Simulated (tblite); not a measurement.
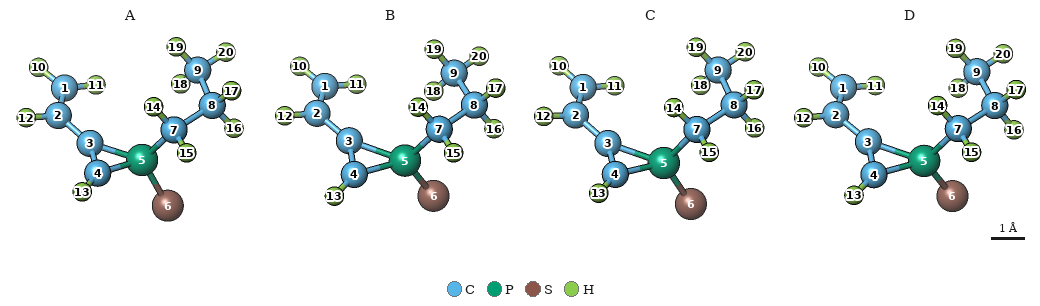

4 geometries from one relaxation of C7H11PS, in shuffled order. Style: ball-and-stick. Shown at a tilt.

Computed with GFN2-xTB geometry optimisation, gas phase in tblite. 

Question: Put them in the order of the run, from the start to the converged end.

Answer: A, C, D, B. They are steps 0, 11, 26, 89, at +0.651 eV, +0.081 eV, +0.017 eV relative to the last. The energy falls by 0.651 eV in 89 geometry steps. S6 moves most after the best rigid fit: 0.37 Å. Largest moves by element: S 0.37 Å, H 0.34 Å, C 0.23 Å, P 0.21 Å. Among the contacts that change: C3–P5 1.680 → 1.814 Å, C4–P5 1.740 → 1.806 Å, C3–C4 1.301 → 1.348 Å, P5–C7 1.805 → 1.851 Å. Bond angles that change, for instance: C4–P5–C7 99.5° → 109.2°, C4–P5–S6 117.8° → 124.7°, P5–C7–C8 113.9° → 109.6°.
